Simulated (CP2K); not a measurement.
# Formaldehyde monohydrate: bond lengths

Formaldehyde monohydrate (CH₄O₂), its geometry optimised with PBE in CP2K. Hydrogen atoms carry no label.

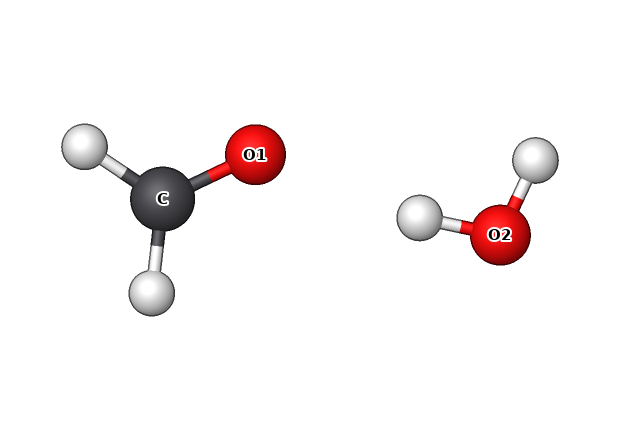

| bond | length (Å) |
| --- | --- |
| C–O1 | 1.219 |

The run (CP2K, relaxation, PBE, CH4O2, 7 atoms, basis TZV2P-MOLOPT) took 3 min on 2 threads of Arm Neoverse V1, shared host.
